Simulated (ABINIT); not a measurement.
Positron calculation of TaO2 (part 1 of 2)

The run: positron calculation of TaO2 (P-3m1, 3 atoms in the cell). Method and program: Kohn-Sham DFT of a periodic cell, PBEsol, JTH PAW PBE v2.0, no spin polarisation (ABINIT 10.8.3).

The structure was built on a prototype by a generator; it need not be a known phase.

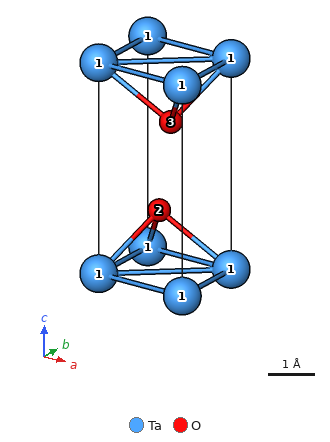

*The structure (ball-and-stick view of the cell of the calculation, seen slightly off an axis; atoms are numbered from 1 in the order of the input). An atom can appear more than once, as a periodic image.*

Near neighbours in the periodic cell (some may lie outside the picture): Ta has 6 O at 2.09 Å and 6 Ta at 2.97 Å; O has 3 Ta at 2.09 Å.

**The input**
```
ndtset 2

pp_dirpath "./"
pseudos "Ta.GGA_PBE-JTH.xml, O.GGA_PBE-JTH.xml"

acell 2.96520371 2.9652037073 4.783489 Angstrom
rprim
     1.0000000000     0.0000000000     0.0000000000
    -0.4999999988     0.8660254045     0.0000000000
     0.0000000000     0.0000000000     1.0000000000
ntypat 2
znucl 73 8
natom 3
typat 1 2 2
xred
            0.0            0.0            0.0
            1/3            2/3   0.2520000000
            2/3            1/3   0.7480000000

ecut 19.0
pawecutdg 38.0

ixc -116133

nstep 80
diemix 0.2

iomode 3
prteig 0
prtebands 0
prtwf 0

kptopt1 1
ngkpt1 7 7 4
nshiftk1 1
shiftk1 0.0 0.0 0.0
nband1 17
occopt1 3
tsmear1 0.2 eV
tolvrs1 1.0e-10
prtden1 1

positron2 1
ixcpositron2 11
getden2 1
kptopt2 0
nkpt2 1
kpt2 0.0 0.0 0.0
nband2 1
occopt2 2
occ2 1.0
posocc2 1.0
toldfe2 1.0e-7
nline2 10
nnsclo2 2
optforces2 0
optstress2 0
prtden2 0
```

Run on 1 thread of Intel Xeon (Granite Rapids), 32 GiB of memory available, shared host.

Launched with:
```bash
abinit run.abi > log 2>&1
```

**Output**
```
.Version 10.8.3 of ABINIT
 DATASET    1 : space group P-3 m 1 (#164); Bravais hP (primitive hexag.)
================================================================================
 Values of the parameters that define the memory need for DATASET  1.
     intxc =       0    ionmov =       0      iscf =      17    lmnmax =      18
     lnmax =       6     mgfft =      36  mpssoang =       3    mqgrid =    3001
     natom =       3  nloc_mem =       2    nspden =       1   nspinor =       1
    nsppol =       1      nsym =      12    n1xccc =       1    ntypat =       2
    occopt =       3   xclevel =       2
       mpw =        1002          nfft =       20736          nkpt =          28
 PAW method is used; the additional fine FFT grid is defined by:
   mgfftf=        54    nfftf =     55296
================================================================================
================================================================================

 DATASET    2 : space group P-3 m 1 (#164); Bravais hP (primitive hexag.)
================================================================================
 Values of the parameters that define the memory need for DATASET  2.
     intxc =       0    ionmov =       0      iscf =      17    lmnmax =      18
     lnmax =       6     mgfft =      36  mpssoang =       3    mqgrid =    3001
     natom =       3  nloc_mem =       2    nspden =       1   nspinor =       1
    nsppol =       1      nsym =      12    n1xccc =       1    ntypat =       2
    occopt =       2   xclevel =       2
       mpw =         495          nfft =       20736          nkpt =           1
 PAW method is used; the additional fine FFT grid is defined by:
   mgfftf=        54    nfftf =     55296
================================================================================
================================================================================

--------------------------------------------------------------------------------
------------- Echo of variables that govern the present computation ------------
--------------------------------------------------------------------------------
 -outvars: echo values of preprocessed input variables --------
            acell      5.6034229194E+00  5.6034229143E+00  9.0394841363E+00 Bohr
              amu      1.80947900E+02  1.59994000E+01
           diemix      2.00000000E-01
             ecut      1.90000000E+01 Hartree
           getden1          0
           getden2          1
              ixc     -116133
      ixcpositron1          1
      ixcpositron2         11
           jdtset        1    2
           kptopt1          1
           kptopt2          0
         kptrlatt        7    0    0      0    7    0      0    0    4
          kptrlen1     3.61579365E+01
          kptrlen2     3.00000000E+01
            natom           3
            nband1         17
            nband2          1
           ndtset           2
            ngfft          24      24      36
          ngfftdg          32      32      54
             nkpt1         28
             nkpt2          1
            nline1          4
            nline2         10
           nnsclo1          0
           nnsclo2          2
            nstep          80
             nsym          12
           ntypat           2
           occopt1          3
           occopt2          2
        optforces1          2
        optforces2          0
        optstress1          1
        optstress2          0
        pawecutdg      3.80000000E+01 Hartree
         positron1          0
         positron2          1
           prtden1          1
           prtden2          0
        prtebands           0
           prteig           0
            prtwf           0
            rprim      1.0000000000E+00  0.0000000000E+00  0.0000000000E+00
                      -4.9999999880E-01  8.6602540450E-01  0.0000000000E+00
                       0.0000000000E+00  0.0000000000E+00  1.0000000000E+00
           shiftk1     0.00000000E+00  0.00000000E+00  0.00000000E+00
           shiftk2     5.00000000E-01  5.00000000E-01  5.00000000E-01
          spgroup         164
           toldfe1     0.00000000E+00 Hartree
           toldfe2     1.00000000E-07 Hartree
           tolvrs1     1.00000000E-10
           tolvrs2     0.00000000E+00
           tsmear1     7.34986444E-03 Hartree
           tsmear2     1.00000000E-02 Hartree
            typat      1  2  2
           useylm           1
           xangst      0.0000000000E+00  0.0000000000E+00  0.0000000000E+00
                       3.2721630009E-09  1.7119611600E+00  1.2054392280E+00
                       1.4826018566E+00  8.5598058001E-01  3.5780497720E+00
            xcart      0.0000000000E+00  0.0000000000E+00  0.0000000000E+00
                       6.1834919110E-09  3.2351377306E+00  2.2779500023E+00
                       2.8017114628E+00  1.6175688653E+00  6.7615341339E+00
             xred      0.0000000000E+00  0.0000000000E+00  0.0000000000E+00
                       3.3333333333E-01  6.6666666667E-01  2.5200000000E-01
                       6.6666666667E-01  3.3333333333E-01  7.4800000000E-01
            znucl       73.00000    8.00000

================================================================================

 chkinp: Checking input parameters for consistency, jdtset=   1.

 chkinp: Checking input parameters for consistency, jdtset=   2.

================================================================================
== DATASET  1 ==================================================================

--- !DatasetInfo
iteration_state: {dtset: 1, }
dimensions: {natom: 3, nkpt: 28, mband: 17, nsppol: 1, nspinor: 1, nspden: 1, mpw: 1002, }
cutoff_energies: {ecut:  19.0, pawecutdg:  38.0, }
electrons: {nelect:   2.50000000E+01, charge:   0.00000000E+00, occopt:   3.00000000E+00, tsmear:   7.34986444E-03, }
meta: {optdriver: 0, ionmov: 0, optcell: 0, iscf: 17, paral_kgb: 0, }
...

 Real(R)+Recip(G) space primitive vectors, cartesian coordinates (Bohr,Bohr^-1):
 R(1)=  5.6034229  0.0000000  0.0000000  G(1)=  0.1784623  0.1030353  0.0000000
 R(2)= -2.8017115  4.8527066  0.0000000  G(2)=  0.0000000  0.2060706  0.0000000
 R(3)=  0.0000000  0.0000000  9.0394841  G(3)=  0.0000000  0.0000000  0.1106258
 Unit cell volume ucvol=  2.4579955E+02 bohr^3
 Angles (23,13,12)=  9.00000000E+01  9.00000000E+01  1.20000000E+02 degrees

 Coarse grid specifications (used for wave-functions):

 getcut: wavevector=  0.0000  0.0000  0.0000  ngfft=  24  24  36
         ecut(hartree)=     19.000   => boxcut(ratio)=   2.02963

 Fine grid specifications (used for densities):

 getcut: wavevector=  0.0000  0.0000  0.0000  ngfft=  32  32  54
         ecut(hartree)=     38.000   => boxcut(ratio)=   2.05797

--- Pseudopotential description ------------------------------------------------
- pspini: atom type   1  psp file is ./Ta.GGA_PBE-JTH.xml
 Pseudopotential format is: paw10
 basis_size (lnmax)=  6 (lmn_size= 18), orbitals=   0   0   1   1   2   2
 Spheres core radius: rc_sph= 2.41973345
 Shapefunction is SIN type: shapef(r)=[sin(pi*r/rshp)/(pi*r/rshp)]**2
 Radius for shape functions =  2.11065461
 Compensation charge density is not taken into account in XC energy/potential

- pspini: atom type   2  psp file is ./O.GGA_PBE-JTH.xml
 Pseudopotential format is: paw10
 basis_size (lnmax)=  4 (lmn_size=  8), orbitals=   0   0   1   1
 Spheres core radius: rc_sph= 1.41465230
 Shapefunction is SIN type: shapef(r)=[sin(pi*r/rshp)/(pi*r/rshp)]**2
 Radius for shape functions =  1.20231231
 Compensation charge density is not taken into account in XC energy/potential

   2.15232340E+03                                ecore*ucvol(ha*bohr**3)
--------------------------------------------------------------------------------

================================================================================

--- !BeginCycle
iteration_state: {dtset: 1, }
solver: {iscf: 17, nstep: 80, nline: 4, wfoptalg: 10, }
tolerances: {tolvrs: 1.00E-10, }
...

     iter   Etot(hartree)      deltaE(h)  residm     nres2
 ETOT  1  -89.089725445907    -8.909E+01 1.179E+01 3.490E+00
 ETOT  2  -91.399296845675    -2.310E+00 7.735E-02 2.473E+01
 ETOT  3  -91.403024424012    -3.728E-03 2.905E-02 2.591E+01
 ETOT  4  -91.340076684967     6.295E-02 9.726E-03 6.485E+00
 ETOT  5  -91.326740076667     1.334E-02 7.089E-03 5.364E+00
 ETOT  6  -91.329454794427    -2.715E-03 5.008E-03 3.351E+00
 ETOT  7  -91.321944115539     7.511E-03 6.857E-03 9.414E-03
 ETOT  8  -91.322510511480    -5.664E-04 2.850E-02 5.894E-03
 ETOT  9  -91.322527677341    -1.717E-05 4.572E-03 2.519E-03
 ETOT 10  -91.322536812832    -9.135E-06 2.855E-03 4.058E-04
 ETOT 11  -91.322538182626    -1.370E-06 1.526E-03 3.919E-04
 ETOT 12  -91.322538482740    -3.001E-07 7.342E-04 1.005E-05
 ETOT 13  -91.322538555043    -7.230E-08 3.446E-04 1.206E-05
 ETOT 14  -91.322538583310    -2.827E-08 9.134E-04 1.293E-06
 ETOT 15  -91.322538594382    -1.107E-08 3.494E-04 4.083E-07
 ETOT 16  -91.322538603034    -8.652E-09 8.183E-04 2.771E-07
 ETOT 17  -91.322538608690    -5.656E-09 2.890E-04 1.587E-07
 ETOT 18  -91.322538611989    -3.299E-09 6.137E-04 9.649E-08
 ETOT 19  -91.322538614118    -2.129E-09 2.061E-04 6.129E-08
 ETOT 20  -91.322538615527    -1.409E-09 4.082E-04 3.895E-08
 ETOT 21  -91.322538616455    -9.279E-10 1.336E-04 2.530E-08
 ETOT 22  -91.322538617072    -6.163E-10 2.529E-04 1.596E-08
 ETOT 23  -91.322538617483    -4.112E-10 8.174E-05 1.021E-08
 ETOT 24  -91.322538617760    -2.769E-10 1.508E-04 6.558E-09
 ETOT 25  -91.322538617947    -1.879E-10 4.841E-05 4.163E-09
 ETOT 26  -91.322538618077    -1.297E-10 8.804E-05 2.657E-09
 ETOT 27  -91.322538618166    -8.917E-11 2.815E-05 1.701E-09
 ETOT 28  -91.322538618229    -6.276E-11 5.088E-05 1.093E-09
 ETOT 29  -91.322538618273    -4.384E-11 1.621E-05 6.986E-10
 ETOT 30  -91.322538618306    -3.273E-11 2.924E-05 4.482E-10
 ETOT 31  -91.322538618329    -2.338E-11 9.290E-06 2.884E-10
 ETOT 32  -91.322538618346    -1.705E-11 1.676E-05 1.854E-10
 ETOT 33  -91.322538618359    -1.289E-11 5.309E-06 1.194E-10
 ETOT 34  -91.322538618369    -9.592E-12 9.597E-06 7.763E-11

 At SCF step   34       nres2   =  7.76E-11 < tolvrs=  1.00E-10 =>converged.

 Cartesian components of stress tensor (hartree/bohr^3)
  sigma(1 1)=  3.43513822E-05  sigma(3 2)=  0.00000000E+00
  sigma(2 2)=  3.43513882E-05  sigma(3 1)=  0.00000000E+00
  sigma(3 3)=  4.48336385E-04  sigma(2 1)= -6.81561315E-11

--- !ResultsGS
iteration_state: {dtset: 1, }
comment   : Summary of ground state results
lattice_vectors:
- [  5.6034229,   0.0000000,   0.0000000, ]
- [ -2.8017115,   4.8527066,   0.0000000, ]
- [  0.0000000,   0.0000000,   9.0394841, ]
lattice_lengths: [   5.60342,    5.60342,    9.03948, ]
lattice_angles: [ 90.000,  90.000, 120.000, ] # degrees, (23, 13, 12)
lattice_volume:   2.4579955E+02
convergence: {deltae: -9.592E-12, res2:  7.763E-11, residm:  9.597E-06, diffor: null, }
etotal    :  -9.13225386E+01
entropy   :   0.00000000E+00
fermie    :   9.65169326E-02
cartesian_stress_tensor: # hartree/bohr^3
- [  3.43513822E-05,  -6.81561315E-11,   0.00000000E+00, ]
- [ -6.81561315E-11,   3.43513882E-05,   0.00000000E+00, ]
- [  0.00000000E+00,   0.00000000E+00,   4.48336385E-04, ]
pressure_GPa:  -5.0706E+00
xred      :
- [  0.0000E+00,   0.0000E+00,   0.0000E+00, Ta]
- [  3.3333E-01,   6.6667E-01,   2.5200E-01,  O]
- [  6.6667E-01,   3.3333E-01,   7.4800E-01,  O]
cartesian_forces: # hartree/bohr
- [ -1.64022881E-26,   9.46986547E-27,  -0.00000000E+00, ]
- [ -4.10057202E-26,  -3.31445290E-26,  -2.83844132E-02, ]
- [  5.74080083E-26,   2.36746635E-26,   2.83844132E-02, ]
force_length_stats: {min:   1.89397309E-26, max:   2.83844132E-02, mean:   1.89229421E-02, }
...

 Integrated electronic density in atomic spheres:
 ------------------------------------------------
 Atom  Sphere_radius  Integrated_density
    1        2.41973         10.68320214
    2        1.41465          4.52679305
    3        1.41465          4.52679305

================================================================================

 ----iterations are completed or convergence reached----
```
